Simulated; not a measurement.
# Zone-centre vibrations of HfO₂

HfO₂ (space group Pca2₁, No. 29), a = 5.229 Å, b = 5.018 Å and c = 5.042 Å. Zone-centre modes computed with PBEsol by linear response, at the computed lattice constants. Each line is drawn with a width of 10 cm⁻¹, chosen for the plot; the lines are those of transverse modes, and the longitudinal ones of polar modes lie higher.

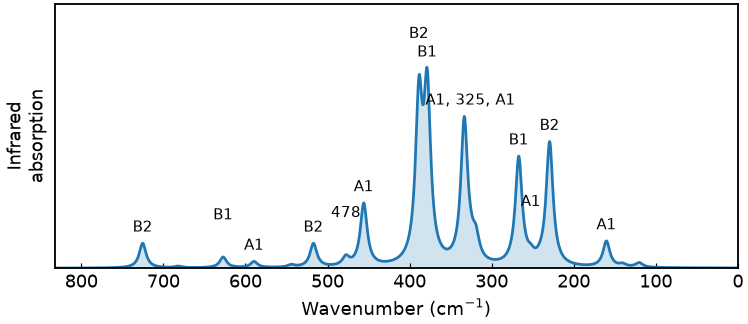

Of the 36 modes at the zone centre three are acoustic. The other 33 lie at 33 frequencies. In the infrared spectrum the B1 mode at 378.6 cm⁻¹ is the strongest.

Cost of the run (DFPT phonons, PBEsol, HfO2, 12 atoms, k-mesh 6×6×6, cutoff 420 eV): 9 min of wall time on 8 threads of Arm Neoverse V2, shared host.
